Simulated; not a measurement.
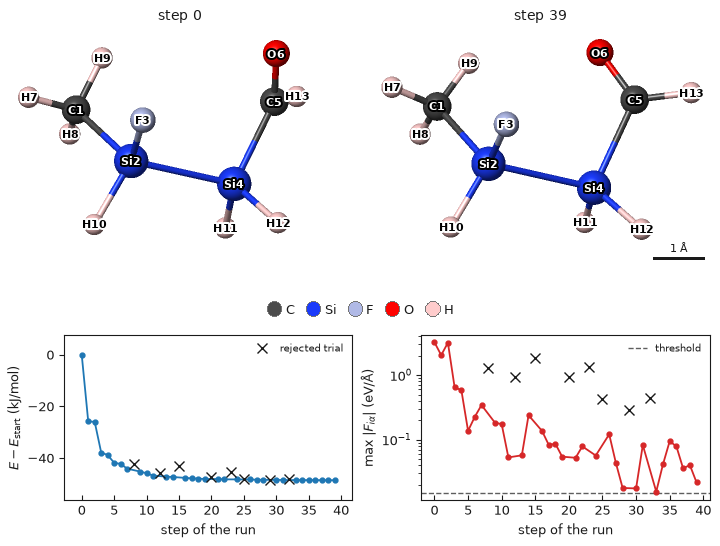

First and last geometry of a relaxation of C2H7FOSi2, with the history of the run. The picture is a ball-and-stick view, seen at a tilt.

The run was meant to prepare an end point of a later path (torsion) calculation, from a guessed geometry; whether the relaxed structure still is that end point isn't judged here.

Computed with RKS B3LYP-D4/def2-SVP. (no spin polarisation; force threshold 0.015 eV/Å; at most 40 steps)

> What do the curves and the structures tell?

The relaxation stopped without meeting its thresholds, so the last structure isn't shown to be converged. It used up its limit of 40 steps. O6 moves most after the best rigid fit: 1.39 Å. By element the largest moves are O 1.39 Å, H 1.31 Å, F 0.14 Å, Si 0.11 Å, C 0.08 Å. Some distances before and after: Si2–Si4 2.255 → 2.354 Å, Si4–C5 1.859 → 1.946 Å, Si4–H11 1.567 → 1.496 Å, C1–H9 1.171 → 1.101 Å. Among the angles between lasting bonds that change: C1–Si2–H10 107.6° → 112.2°, H8–C1–H9 103.7° → 108.2°, C1–Si2–Si4 113.9° → 110.2°. Among other motions, groups turn about Si4–C5 by about 85°. After 31 accepted moves (39 points after the start) the energy has fallen by 48.6 kJ/mol. Largest force component: 3.2 eV/Å at the start, 0.022 eV/Å at the end. The line search rejected the trial steps at points 8, 12, 15, 20, 23, 25, 29, 32 of the run, counted from 0. The run took 2.8 min on 2 threads of Arm Neoverse V1, on a shared host, peak memory 0.32 GiB.

```csv
step,"E − E(0), kJ/mol","largest force component, eV/Å",note
0,0.00,3.2226,
1,-25.76,2.0354,
2,-25.98,3.1718,
3,-37.84,0.6447,
4,-38.82,0.5854,
5,-41.82,0.1368,
6,-42.26,0.2257,
7,-44.08,0.3428,
8,-42.43,1.3055,rejected
9,-45.22,0.1830,
10,-45.87,0.1738,
12,-45.65,0.9304,rejected
13,-47.18,0.0571,
15,-42.91,1.8609,rejected
16,-47.67,0.1367,
18,-47.96,0.0859,
19,-48.10,0.0545,
21,-48.11,0.0523,
22,-48.23,0.0785,
24,-48.25,0.0567,
25,-48.19,0.4273,rejected
27,-48.39,0.0433,
28,-48.41,0.0178,
30,-48.45,0.0175,
31,-48.48,0.0824,
33,-48.52,0.0156,
34,-48.54,0.0413,
36,-48.55,0.0785,
37,-48.56,0.0358,
39,-48.58,0.0217,
```
